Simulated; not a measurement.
Consider Hf9CrW6.

The calculation's input:

```
crystal:
  lattice:
    - [6.454914, 0.049278, 0.002409]
    - [0.049278, 7.073934, -0.043242]
    - [0.002409, -0.043242, 6.44729]
  atoms:
    - { symbol: Cr, position: [0.4908273768, 0.4785279487, 0.5067750632] }
    - { symbol: Hf, position: [0.4940819956, 0.0197601868, 0.0019312443] }
    - { symbol: Hf, position: [0.0068550699, 0.4721038058, 0.9912393027] }
    - { symbol: Hf, position: [0.996857983, 0.0194627296, 0.5029632321] }
    - { symbol: Hf, position: [0.4912904301, 0.0268833528, 0.5064221402] }
    - { symbol: Hf, position: [0.7357155281, 0.2892489828, 0.261861138] }
    - { symbol: Hf, position: [0.2597029067, 0.7289473261, 0.2527631046] }
    - { symbol: Hf, position: [0.7495992666, 0.7381136995, 0.2476319014] }
    - { symbol: Hf, position: [0.2539014131, 0.7337843032, 0.7436598656] }
    - { symbol: Hf, position: [0.7449393397, 0.7284181075, 0.7382241534] }
    - { symbol: W, position: [0.0050314931, 0.0274453381, 0.9877406619] }
    - { symbol: W, position: [0.2506413905, 0.2701516968, 0.2567259662] }
    - { symbol: W, position: [0.4925986105, 0.4757643439, 0.9866233988] }
    - { symbol: W, position: [0.0114652267, 0.4754010557, 0.5046031195] }
    - { symbol: W, position: [0.2482439848, 0.2549576089, 0.7491116973] }
    - { symbol: W, position: [0.7414117468, 0.2689137181, 0.7475888869] }
basis:
  ecutwfc: 420
kpoints:
  mp_grid: { grid: [4, 4, 5] }
hamiltonian:
  xc: pbesol
scf:
  occupations: { method: gaussian, width: 0.1 }
  n_extra_bands: 8
output:
  forces: true
  stress: true
  eigenvalues: true
  populations: true
  dos:
    method: { smearing: { sigma: 0.1, scheme: gaussian } }
    projected: true
    de: 0.02
  write_density: true
  write_potential: true
  elf: true
  volumetric_format: npy
```

Command:

```sh
dft run input.yaml --threads 4 --pin off --max-ram 9216MiB --backend cpu --events-out ev --progress --plain --runs-dir out
```

Below, planes, directions and counts refer to the conventional cell (a = 6.45 Å, b = 6.46 Å, c = 7.07 Å, α = 90.84°, β = 90.73°, γ = 90.04°).

Space group P1; a generated structure, not necessarily the stable one; not relaxed (largest force 0.6 eV/Å); computed without spin polarisation.

Computed with an electronic-structure code, DFT PBEsol, scalar-relativistic, plane waves, PAW.

**What will maps of the valence pseudo-density and electron localisation function show?**

Hf–Cr (2.58 Å): the density is about 0.37 e/Å³ at the midpoint; the ELF is about 0.20 at the midpoint; no shared electron pair shows on this line.
Hf–W (2.66 Å): the density is about 0.43 e/Å³ at the midpoint; the ELF is about 0.30 at the midpoint.
Hf–Hf (2.81 Å): ρ at the midpoint is about 0.25 e/Å³; the ELF is about 0.15 at the midpoint; no localised pair shows between them.

**Does the calculation give a band gap?**

It is gapless in this calculation (a metal or semimetal).

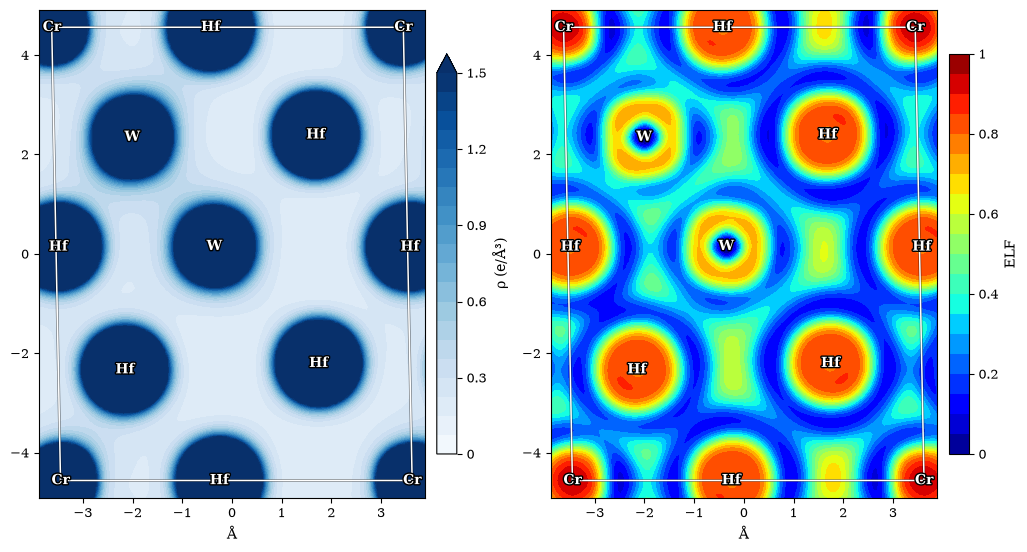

Computed valence pseudo-density and electron localisation function on the (11̄0) plane of the conventional cell, in this order. 

In a PAW calculation such maps are meaningful between the atoms, not at the nuclei.

Cost: the PBEsol single point behind this (16 atoms in its input) took 2.5 min of wall time on 4 threads of Intel Xeon Platinum 8175M (Skylake/Cascade Lake), with a peak memory of 2.4 GiB. The host was shared, and the program was a development build.
